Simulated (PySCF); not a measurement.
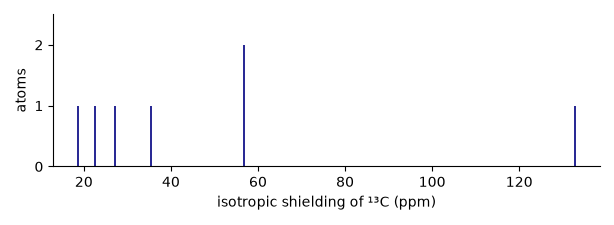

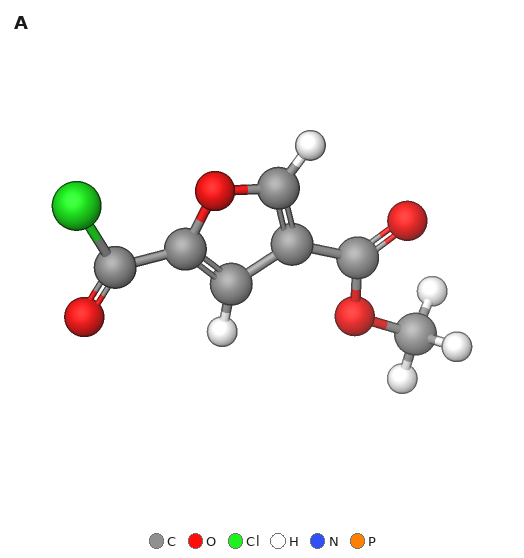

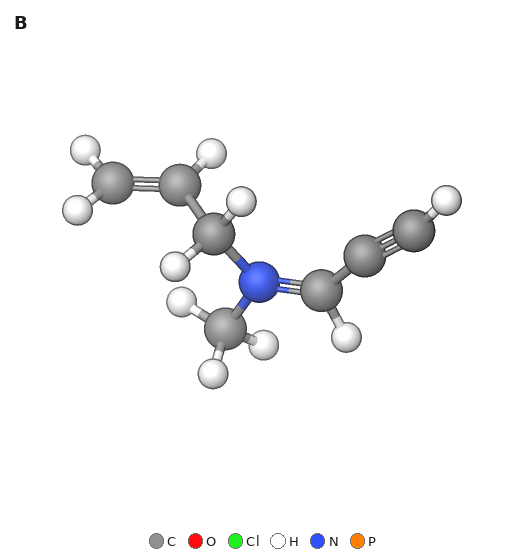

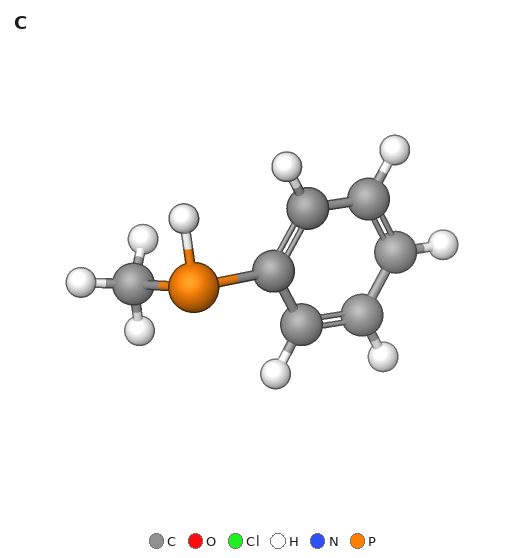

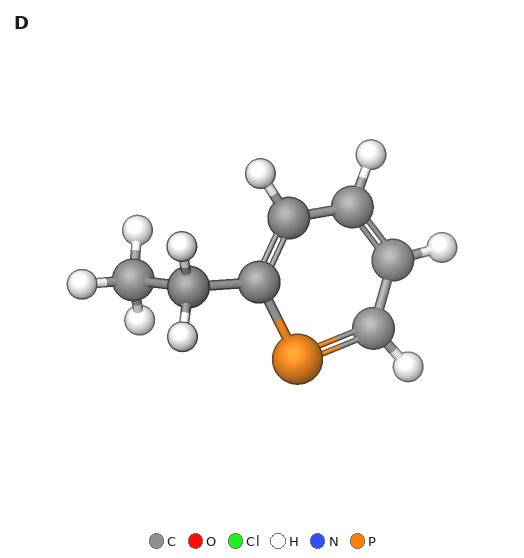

The sticks are computed shieldings of one of the molecules, for one fixed geometry (GFN2-xTB) with near-equal lines merged to their mean. Low shielding means a high chemical shift. Method: GIAO PBE0/pcSseg-1 NMR shielding, non-relativistic, gas phase (PySCF 2.14.0).

**Which molecule gives this pattern?**

A, `COC(=O)c1coc(C(=O)Cl)c1`. Its 7 C atoms give lines at 18.7, 22.5, 27.2, 35.5, 56.7 (2 atoms), 132.7 ppm.

The geometry is semi-empirical. Around P such bond lengths and angles can be off by a tenth of an ångström or more and by several degrees, and values that hang on the shape move with them.

Timing: 4 timed runs behind this (PBE0/pcSseg-1 NMR shielding; inputs of 17 to 18 atoms) needed 18 to 43 s of wall time each, on one thread of AMD EPYC 9R45 or Intel Xeon Platinum 8488C. The hosts were shared with other jobs.
